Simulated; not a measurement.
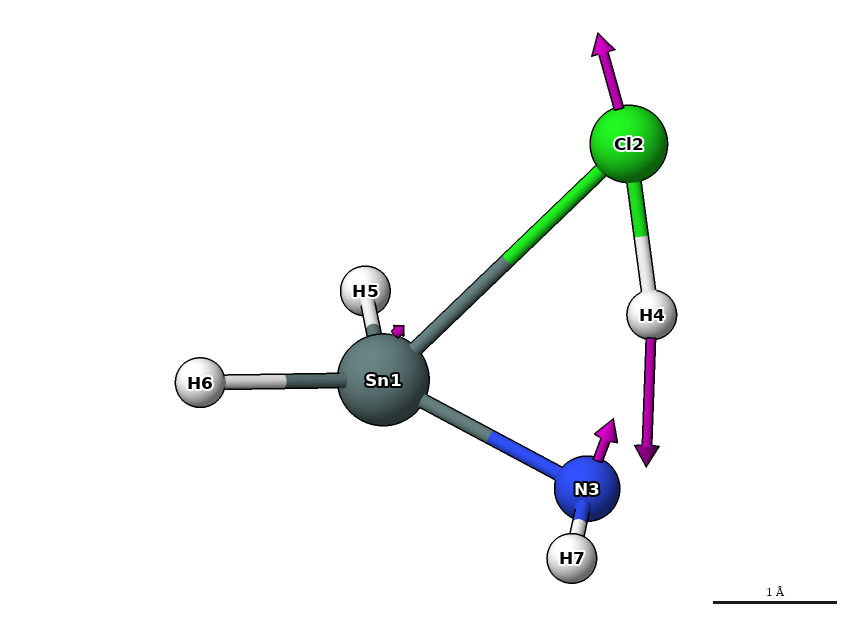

Arrows show the forces on the atoms, 0.7 Å of arrow for 1 eV/Å; forces under a tenth of the largest aren't drawn. Level of theory: PBE0-D4/def2-SVP.

### On which atom is the force largest, and how large is it?

On H4: 1.53 eV/Å.

### Along which bond is the force strongest?

Cl2–H4, now 1.414 Å: the forces push its atoms apart, so a first step downhill lengthens it.

List the force components in the frame of the picture (x right, y up, z towards the viewer), in eV/Å.

| atom | Fx | Fy | Fz |
| --- | --- | --- | --- |
| Sn1 | 0.11 | 0.11 | 0.05 |
| Cl2 | −0.26 | 0.91 | 0.00 |
| N3 | 0.19 | 0.51 | 0.09 |
| H4 | −0.06 | −1.53 | −0.15 |
| H5 | 0.00 | 0.00 | −0.01 |
| H6 | 0.01 | 0.01 | 0.00 |
| H7 | 0.00 | 0.00 | 0.01 |

Timing: the PBE0-D4/def2-SVP run behind this (7 atoms in its input) needed 25 s (wall time) on 4 threads of Arm Neoverse V2. The host was shared with other jobs. The program was a development build.
